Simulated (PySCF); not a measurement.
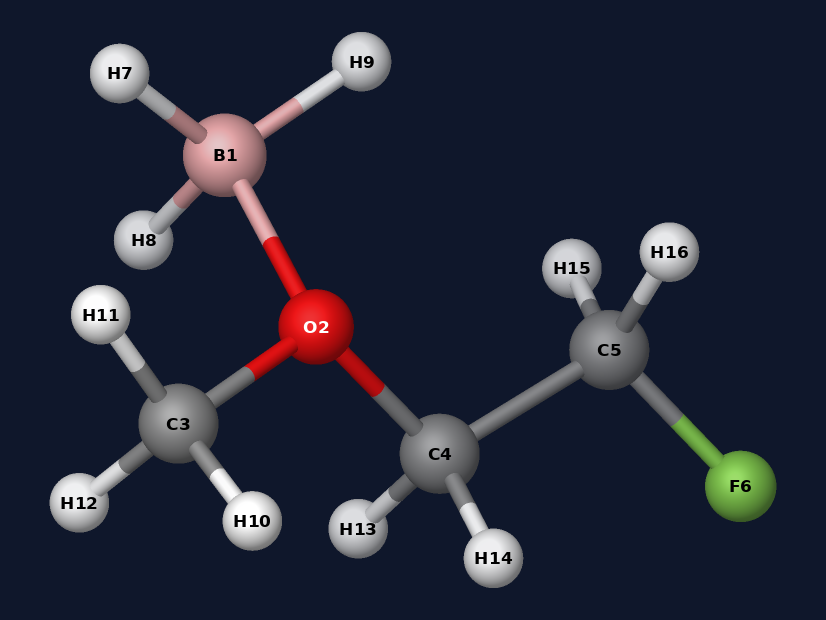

The atoms are numbered. Computed geometry: PBE0-D3(BJ)/def2-SVP optimisation. No frequency run is at hand to confirm it as a minimum.

Estimate the angles B1–O2–C4, O2–B1–H8, O2–C3–H10, O2–C3–H11, O2–C4–H13, C3–O2–C4, C4–C5–F6, C4–C5–H15, C4–C5–H16, C5–C4–H13, F6–C5–H15, F6–C5–H16.

```
    angle  degrees
 B1–O2–C4    115.2
 O2–B1–H8    103.7
O2–C3–H10    108.9
O2–C3–H11    106.8
O2–C4–H13    109.2
 C3–O2–C4    112.8
 C4–C5–F6    106.6
C4–C5–H15    112.2
C4–C5–H16    109.9
C5–C4–H13    111.4
F6–C5–H15    109.3
F6–C5–H16    109.9
```

The PBE0-D3(BJ)/def2-SVP geometry optimisation behind this (16 atoms in its input) took 78 s of wall time on one thread (processor not recorded).
